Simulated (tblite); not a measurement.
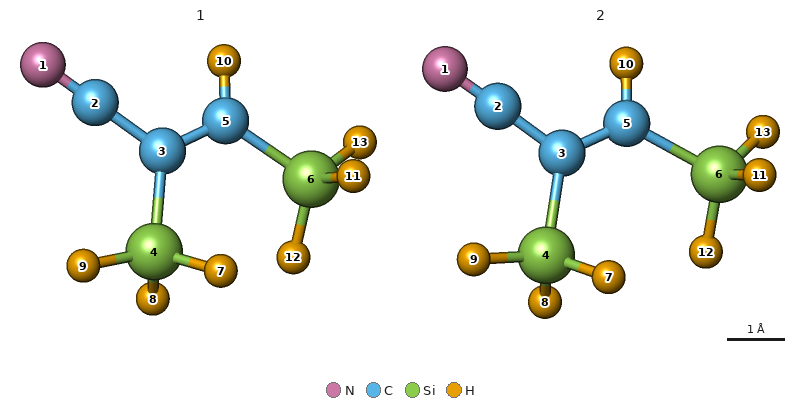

Two geometries of C$_{3}$H$_{7}$NSi$_{2}$, drawn at one scale. One is the start of a relaxation, the other its converged end. Style: ball-and-stick. Shown at a tilt.

These are results of tblite, GFN2-xTB geometry optimisation, gas phase, not measurements. 

Which geometry has the lower energy?

Structure 2 is the relaxed one. The energy falls by 6.03 kcal/mol in 40 geometry steps. The atom that moves furthest after the best rigid fit is H12 (0.27 Å). By element the largest moves are H 0.27 Å, Si 0.18 Å, N 0.08 Å, C 0.08 Å. Among the contacts that change: Si4–Si6 3.245 → 3.593 Å, C2–C3 1.469 → 1.408 Å, C3–Si4 1.841 → 1.900 Å, C5–Si6 1.841 → 1.883 Å. Among the angles between lasting bonds that change: Si6–C5–H10 122.9° → 116.1°, C3–C5–Si6 120.3° → 126.6°, H11–Si6–H13 106.0° → 110.2°. The run took 0.18 s on 1 thread of Arm Neoverse V2, with other jobs on the host.
